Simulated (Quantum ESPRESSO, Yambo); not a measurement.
# Quasiparticle gap of WSe2 in Yambo, part 2 of 2

Aim: the G0W0 gap of WSe2 on PBE, step by step.

Quantum ESPRESSO 7.5 and Yambo 5.3.0; PBE and many-body steps on it, plane waves. Known limits of the many-body steps: not at the basis limit; no spin-orbit coupling.

So far. Step 2 (Ground state): The gap is direct, at (0.333, 0.333, 0.000). Step 3 (Empty states on the mesh, 6×6×1 mesh, 102 bands): On this mesh the gap is 1.543 eV.

**5. Screening and self-energy, 6×6×1 mesh, 102 bands, screening to 108.8 eV**

G0W0 replaces the xc potential by the self-energy, built once from these orbitals. Only a window of levels is corrected, while the sums run over the empty bands that the input names.

This step: G0W0 on PBE, plane waves, norm-conserving pseudopotentials.

gw1.in reads:

```
HF_and_locXC
gw0
dyson
ppa
em1d
rim_cut
rim_w
RandQpts= 3000000
RandGvec= 100 RL
CUTGeo= "slab z"
RandGvecW= 9 RL
EXXRLvcs= 104 Ry
VXCRLvcs= 416 Ry
Chimod= "HARTREE"
% BndsRnXp
 1 | 102 |
%
NGsBlkXp= 8 Ry
% LongDrXp
 1 | 1 | 0 |
%
% GbndRnge
 1 | 102 |
%
DysSolver= "n"
ExtendOut
PPAPntXp= 27.21138 eV
% QPkrange
 7 | 7 | 30 | 33 |
 1 | 1 | 30 | 33 |
%
```

Started as:

```sh
$ OMP_NUM_THREADS=2 mpirun -n 4 yambo -F gw1.in -J gw1 -C gw1 > gw1.log
```

What it wrote:

```text
 Yambo, version 5.3.0

 [02] CORE Variables Setup
 =========================

  [... cell, symmetries and grids as in the set-up ...]

  [02.05] Energies & Occupations
  ==============================

  [X] === General ===
  [X] Electronic Temperature                        :  0.000000  0.000000 [eV K]
  [X] Bosonic    Temperature                        :  0.000000  0.000000 [eV K]
  [X] Finite Temperature mode                       : no
  [X] El. density                                   :  0.40539E+24 [cm-3]
  [X] Fermi Level                                   :  2.367109 [eV]

  [X] === Gaps and Widths ===
  [X] Conduction Band Min                           :  1.543319 [eV]
  [X] Valence Band Max                              :  0.000000 [eV]
  [X] Filled Bands                                  :  31
  [X] Empty Bands                                   :   32  102
  [X] Direct Gap                                    :  1.543319 [eV]
  [X] Direct Gap localized at k                     :   7
  [X] Indirect Gap                                  :  1.543319 [eV]
  [X] Indirect Gap between kpts                     :   7   7
  [X] Last valence band width                       :  1.198492 [eV]
  [X] 1st conduction band width                     :  1.345355 [eV]

 [03] Transferred momenta grid and indexing
 ==========================================

 IBZ Q-points                                      :   7
 BZ  Q-points                                      :   36

 K/Q-points units:
 rlu = crystal or reduced units; cc = cartesian coordinates; iku = interal k-units

 Q [1]          [rlu]:  0.000000  0.000000  0.000000
 Q [2]          [rlu]: -0.22416E-16  0.16667       0.0000
 Q [3]          [rlu]: -0.44832E-16  0.33333       0.0000
 Q [4]          [rlu]:  0.67248E-16 -0.50000       0.0000
 Q [5]          [rlu]:  0.166667  0.166667  0.000000
 Q [6]          [rlu]:  0.166667  0.333333  0.000000
 Q [7]          [rlu]:  0.333333  0.333333  0.000000

 [04] Coloumb potential Random Integration (RIM)
 ===============================================

 Performing RIM of v_slab

  [04.01] RIM initialization
  ==========================

  * Diagonal components only detected *

  8 x (sBL volume)        :  0.053409 [a.u.]
  sBZ random points       :  3000000
  Points outside the sBZ  :  24001124
  RL volume               :  0.240340 [a.u.]
  Integrated volume       :  0.240329 [a.u.]

  [04.02] RIM integrals
  =====================

  Gamma point sphere radius             :  0.045224 [a.u.]
  Points outside the sphere             :  2398760
  [Int_sBZ(q=0) 1/q^2]*(Vol_sBZ)^(-1/3) =:  7.600487
                                 should be <:  7.795600

  Summary of Coulomb integrals for non-metallic bands |Q|[au] RIM/Bare

  Q [1] 0.100000E-4 0.974971 * Q [2] 0.192604 1.056105
  Q [5] 0.333600 1.038510 * Q [3] 0.385209 1.031518
  Q [6] 0.509583 1.019478 * Q [4] 0.577813 1.015544
  Q [7] 0.667201 1.011493
  Non-periodic chartesian directions : none
  Optical renormalization            :  30.23562 [au]
  Polarizability dimension           : length

 [05] Coloumb potential CutOffslab
 =================================

 Cut directionsZ
 Slab Cutoff:Z
 Symmetry test passed : yes

 [06] Dipoles
 ============

  [06.01] Setup: observables and procedures
  =========================================

  [WARNING] [x,Vnl] slows the Dipoles computation. To neglect it rename the ns.kb_pp file

 [07] Dynamic Dielectric Matrix (PPA)
 ====================================

 [WR./gw1//ndb.pp]---------------------------------------------------------------
  Brillouin Zone Q/K grids (IBZ/BZ)                :    7   36    7   36
  RL vectors                                       :  21967 [WF]
  Coulomb cutoff potential                         : slab z
  Electronic Temperature                           :  0.000000 [K]
  Bosonic    Temperature                           :  0.000000 [K]
  PPA    diel. fun.  energies                      : Perdew, Burke & Ernzerhof(X)+Perdew, Burke & Ernzerhof(C)
  wavefunctions                                    : Perdew, Burke & Ernzerhof(X)+Perdew, Burke & Ernzerhof(C)
  Global Gauge                                     : length
  X matrix size                                    :   393
  X band range                                     :    1  102
  X e/h energy range                               : -1.000000 -1.000000 [eV]
  X Time ordering                                  : R
  X Hxc Kernel                                     : HARTREE
  X Drude frequency                                :  0.000000  0.000000
  X poles                                          :  100.0000 [o/o]
  RL vectors in the sum                            :  21967
  [r,Vnl] included                                 : yes
  Field direction                                  :  0.707107E-5  0.707107E-5   0.00000
  BZ energy Double Grid                            : no
  BZ energy DbGd points                            : 0
  BZ Q point size factor                           : -1.000000
  X Optical Averaged directions                    : none

 [08] Local Exchange-Correlation + Non-Local Fock
 ================================================

 [VXC] Plane waves :  148031
 [EXS] Plane waves :  18453

 QP @ state[ 1 ] K range:  1  1
 QP @ state[ 1 ] b range:   30   33
 QP @ state[ 2 ] K range:   7   7
 QP @ state[ 2 ] b range:   30   33

 [xc] Functional : Perdew, Burke & Ernzerhof(X)+Perdew, Burke & Ernzerhof(C)
 [xc] LIBXC used to calculate xc functional
  PP Number of Atomic Species                      :  2
  NLCC RL compoments                               :  148031
  PP Number of Atomic Species                      :  2
  NLCC RL compoments                               :  148031

 [xc] E_xc :  -58.16409 [Ha]
      E_xc :  -116.3282 [Ry]

  Local XC kind (lXC) : Perdew, Burke & Ernzerhof(X)+Perdew, Burke & Ernzerhof(C)
  Non-Local XC kind (nlXC) : Hartree-Fock

  Corrections @ K [1] :  [eV]
 <30|nlXC|30> = -17.43274 -0.39679E-17 <30|lXC|30> = -16.12874  0.37763E-15
 <31|nlXC|31> = -15.36315  0.41645E-17 <31|lXC|31> = -14.62419  0.18882E-15
 <32|nlXC|32> = -11.48686  0.39128E-17 <32|lXC|32> = -15.92090  0.000000
 <33|nlXC|33> = -11.48685 -0.48397E-18 <33|lXC|33> = -15.92089  0.18882E-15

  Corrections @ K [7] :  [eV]
 <30|nlXC|30> = -17.74623  0.10673E-16 <30|lXC|30> = -15.02384  0.000000
 <31|nlXC|31> = -15.53973 -0.55972E-17 <31|lXC|31> = -15.25859  0.000000
 <32|nlXC|32> = -11.93255 -0.25629E-17 <32|lXC|32> = -16.20462 -0.47204E-16
 <33|nlXC|33> = -9.794552 -0.58785E-18 <33|lXC|33> = -14.53682  0.000000

  [08.01] Hartree-Fock occupations report
  =======================================

  [Hartree-Fock] === General ===
  [Hartree-Fock] Electronic Temperature             :  0.000000  0.000000 [eV K]
  [Hartree-Fock] Bosonic    Temperature             :  0.000000  0.000000 [eV K]
  [Hartree-Fock] Finite Temperature mode            : no
  [Hartree-Fock] El. density                        :  0.40539E+24 [cm-3]
  [Hartree-Fock] Fermi Level                        :  2.367109 [eV]

  [Hartree-Fock] === Gaps and Widths ===
  [Hartree-Fock] Conduction Band Min                :  1.680347 [eV]
  [Hartree-Fock] Valence Band Max                   : -0.281131 [eV]
  [Hartree-Fock] Filled Bands                       :  31
  [Hartree-Fock] Empty Bands                        :   32  102
  [Hartree-Fock] Direct Gap                         :  2.471612 [eV]
  [Hartree-Fock] Direct Gap localized at k          :   5
  [Hartree-Fock] Indirect Gap                       :  1.961478 [eV]
  [Hartree-Fock] Indirect Gap between kpts          :   7   5
  [Hartree-Fock] Last valence band width            :  0.917361 [eV]
  [Hartree-Fock] 1st conduction band width          :  5.642366 [eV]

 [09] Dyson equation: Newton solver
 ==================================

  [09.01] RIM-W interpolation
  ===========================

  [WARNING] RIM-W works only for 2D semiconductors with slab cutoff
  Found compatible q grid: 2D
  q_min[ 1 ]:  0.16667      0.22969E-11   0.0000     [rlu]
   0.166667  0.083333  0.000000 [iku]
  q_min[ 2 ]:  0.22416E-16  0.16667       0.0000     [rlu]
   0.11586E-10  0.16667       0.0000     [iku]
  G-vectors :   9
  G-vectors loaded:   63
  Number of interpolated frequencies:  2

  Evaluating coefficients q = 0
  Evaluating coefficients q = 0

  [09.02] RIM-W integrals
  =======================

  8 x (sBL volume)        :  0.053409 [a.u.]
  sBZ random points       :  3000000
  Points outside the sBZ  :  24001124
  RL volume               :  0.240340 [a.u.]
  Integrated volume       :  0.240329 [a.u.]

  [09.03] RIM integrals
  =====================

  Comparison between head Wc = W - v averages: < Wc > [au] RIM-W/RIM

   < -Wc [Q = 1] > 0.420374E-1 0.641701E-4 * < -Wc [Q = 2] > 0.005511 0.005310
   < -Wc [Q = 3] > 0.973689E-3 0.954924E-3 * < -Wc [Q = 4] > 0.329367E-3 0.325902E-3
   < -Wc [Q = 5] > 0.001416 0.001382 * < -Wc [Q = 6] > 0.465058E-3 0.459804E-3
   < -Wc [Q = 7] > 0.221867E-3 0.220375E-3

  Comparison between head Wc = W - v averages: < Wc > [au] RIM-W/RIM

   < -Wc [G = 1,G`=0] > 0.420374E-1 0.641701E-4 * < -Wc [G = 2,G`=0] >-0.002661 0.000000
   < -Wc [G = 3,G`=0] >-0.002661 0.000000 * < -Wc [G = 4,G`=0] >-0.410648E-5  0.00000
   < -Wc [G = 5,G`=0] >-0.410648E-5  0.00000 * < -Wc [G = 6,G`=0] > 0.175047E-3  0.00000
   < -Wc [G = 7,G`=0] > 0.175047E-3  0.00000 * < -Wc [G = 8,G`=0] >-0.262992E-4  0.00000
   < -Wc [G = 9,G`=0] >-0.262992E-4  0.00000

 [10] G0W0 (W PPA)
 =================

 [  GW  ] Bands range     :    1  102
 [GW/PPA] G damping       :  0.100000 [eV]

 QP @ state[ 1 ] K range:  1  1
 QP @ state[ 1 ] b range:   30   33
 QP @ state[ 2 ] K range:   7   7
 QP @ state[ 2 ] b range:   30   33

  Sc/G bands                                       :    1  102
  Sc/G damping                                     :  0.100000 ev
  Sc bands terminator                              : no
  Sx RL components                                 :  18453

  QP @ state[ 1 ] K range                          :  1  1
  QP @ state[ 1 ] b range                          :   30   33
  QP @ state[ 2 ] K range                          :   7   7
  QP @ state[ 2 ] b range                          :   30   33
  GF energies kind                                 : Perdew, Burke & Ernzerhof(X)+Perdew, Burke & Ernzerhof(C)
  GF WF`s kind                                     : Perdew, Burke & Ernzerhof(X)+Perdew, Burke & Ernzerhof(C)
  Xs energies kind                                 : Perdew, Burke & Ernzerhof(X)+Perdew, Burke & Ernzerhof(C)
  Xs WF`s kind                                     : Perdew, Burke & Ernzerhof(X)+Perdew, Burke & Ernzerhof(C)

 [14] Game Over & Game summary
```

This step gave:

```
G0W0 gap on the points computed              : 2.446 eV
starting gap on the mesh                     : 1.543 eV
k of the valence top                         : 0.3333, 0.3333, 0
k of the conduction bottom                   : 0.3333, 0.3333, 0
least direct G0W0 gap on the computed points : 2.446 eV
Z at the valence top                         : 0.7485
Z at the conduction bottom                   : 0.7438
```

The gap on the mesh goes from 1.54 eV to 2.45 eV, a correction of +0.90 eV.

Limits: finite bands, cutoff and mesh; no spin-orbit coupling. v1 is the top filled band, c1 the lowest empty one. The levels before and after the correction (eV, zero at the valence-band top of each column):

```
           conduction bottom  valence top
Kohn-Sham               1.54         0.00
     G0W0               2.45         0.00
```

```
                        level  energy (eV)
Kohn-Sham  (0.333 0.333 0) v2       -2.333
Kohn-Sham  (0.333 0.333 0) v1        0.000
Kohn-Sham  (0.333 0.333 0) c1        1.543
Kohn-Sham  (0.333 0.333 0) c2        2.821
     G0W0  (0.333 0.333 0) v2       -2.787
     G0W0  (0.333 0.333 0) v1        0.000
     G0W0  (0.333 0.333 0) c1        2.446
     G0W0  (0.333 0.333 0) c2        3.646
```

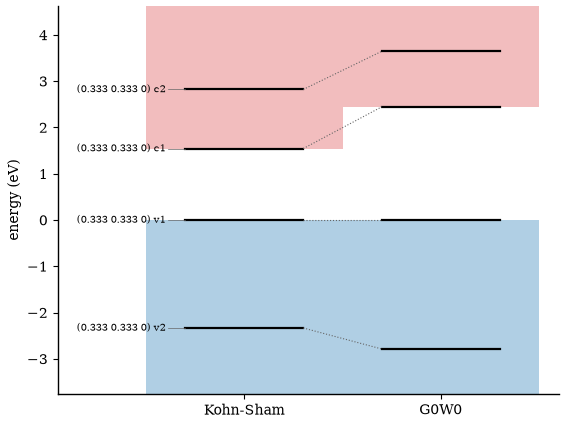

Levels before and after the correction. Shaded: valence and conduction bands.

**6. Where the time went**

Times are wall times on the hardware named with each run, good to a factor of about two.

```
                     step     time  memory (GiB)
             ground state     58 s           1.6
 empty states on the mesh     24 s           1.2
```

**7. Summary of results**

- PBE gap: 1.54 eV, direct
- G0W0 gap on the mesh: 2.45 eV
- GW settings: 6×6×1 mesh, 102 bands, screening to 108.8 eV, Godby-Needs plasmon pole
- known limits: not at the basis limit; no spin-orbit coupling

In words: G0W0 moves the gap on the mesh from 1.54 eV to 2.45 eV (+0.90 eV), with Z of 0.75 and 0.74 at the edges. Only 2 of the mesh's irreducible points were corrected, so a valley elsewhere could overtake. The dearest step here is «screening and self-energy». Bands and cutoff are finite, so the gap is not at the basis limit. The miss can reach some tenths of an eV and take either sign; the mesh is an error of its own. In the G0W0 run levels were corrected at 2 k points alone, so a gap called «on the mesh» is the least over those, and an edge elsewhere would be missed. The many-body steps are scalar-relativistic: spin-orbit coupling is not in them.

[Paths, hosts, dates, memory and timing lines, banners, echoed tables and standing remarks are left out of the program output.]

[Logs are printed without paths, hosts, clocks, repeated set-up lines and the standing remarks that a program may print on its own settings, such as how far it seeks lower states.]

[Runs of the session that timed out or met a known fault of the program may be left out.]

[Hosts, paths, dates, database ids (printed as entryN), source tags and the programs' standing remarks are cut or masked in the printed files.]
